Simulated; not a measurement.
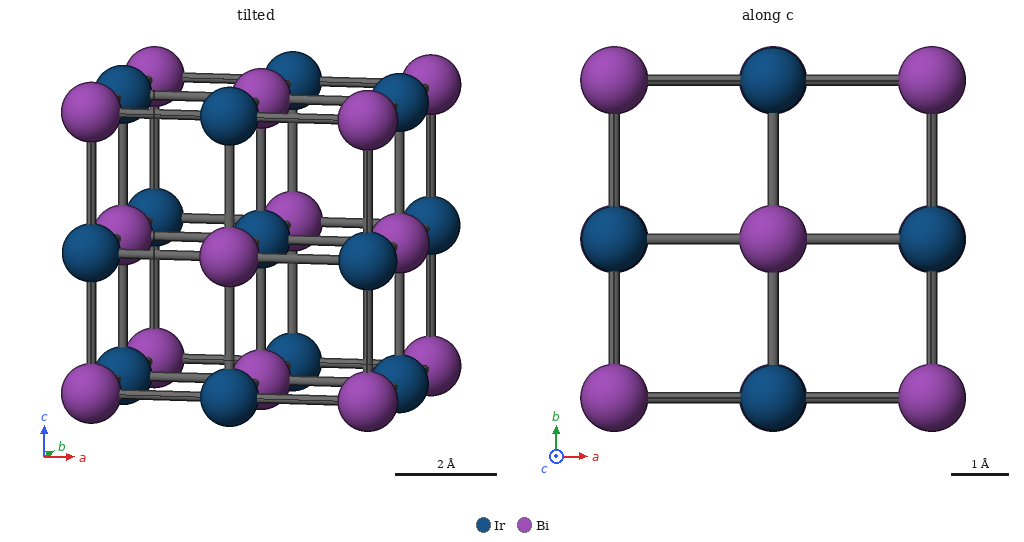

Drawn in the ball-and-stick manner and seen slightly off an axis and along the c axis. The wireframe shows the conventional unit cell.

BiIr, rock salt (NaCl type), space group Fm-3m (No. 225), a = 5.626 Å, b = 5.626 Å, c = 5.626 Å, α = 90.00°, β = 90.00°, γ = 90.00°. The model was built from a structure type filled with these elements by a generator (whether the compound takes this form wasn't checked). The cell was then set to another volume. It went into a calculation with the program.

This one geometry was computed with an electronic-structure code (DFT, plane waves, PAW) at five levels of theory: PBE, PBEsol, PBE with spin-orbit coupling, LDA and r2SCAN.

**Which level gives the highest pressure at this volume, and what does that say about its equilibrium volume?**

Highest: PBE with spin-orbit coupling (1.2 GPa), which points to the largest equilibrium volume. Lowest, with the smallest volume: LDA (-8.0 GPa). Levels within 0.5 GPa of each other can't be told apart.

**How does the band gap change with the level of theory?**

All levels give a metal.

**Collect the results in a table.**

| level | cutoff (eV) | k-mesh of the run's cell | gap (eV) | pressure (GPa) |
| --- | --- | --- | --- | --- |
| PBE | 420 | 10×10×10 | metal | 0.0 |
| PBEsol | 420 | 10×10×10 | metal | -5.4 |
| PBE with spin-orbit coupling | 420 | 10×10×10 | metal | 1.2 |
| LDA | 420 | 10×10×10 | metal | -8.0 |
| r2SCAN | 500 | 10×10×10 | metal | -3.6 |

Gaps are taken on the k-mesh, the band path or extra points of each run.

Wall time of the runs with 2 atoms in the input: PBE single point, 1.1 s; LDA single point, 1.4 s; PBEsol single point, 1.5 s; r2SCAN single point, 3.7 s; PBE single point with spin-orbit coupling, 11 s. They ran on 2 threads of Arm Neoverse V2. The times give a sense of scale, and aren't a controlled comparison. The hosts were shared with other jobs. The program was a development build.
